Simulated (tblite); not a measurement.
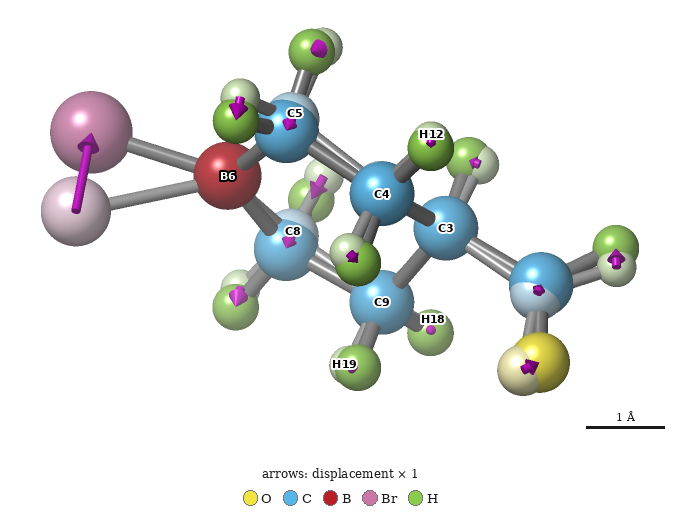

A relaxation of C₆H₁₀BBrO. The starting structure is drawn faded, the final one solid; purple arrows show the displacements, at their true length. The two geometries are superimposed by the best rigid fit.

A ball-and-stick model, seen from a free direction.

Level of theory: tblite, GFN2-xTB geometry optimisation, gas phase. 

Question: Which element moves most?

Answer: Bromine: up to 1.24 Å, against 0.35 Å for hydrogen.

Question: What did the optimiser do to the structure, and how much energy did it gain?

Answer: The largest move after the best rigid fit is that of the Br atom, 1.24 Å. Largest moves by element: Br 1.24 Å, H 0.35 Å, O 0.25 Å, C 0.20 Å, B 0.06 Å. Some distances before and after: B–Br 2.008 → 1.881 Å, C–H 1.121 → 1.094 Å, C–C 1.557 → 1.537 Å, C–H 1.096 → 1.109 Å. Bond angles that change, for instance: H–C–H 109.0° → 104.9°, B–C–C 110.1° → 114.1°, C–C–H 118.8° → 114.9°. Among other motions, torsion angles change about B–C by about 35°, B–C by about 35°. Over 73 geometry steps the energy falls by 0.334 eV. Cost: 1.1 s on 1 thread of Arm Neoverse N1 (shared host).
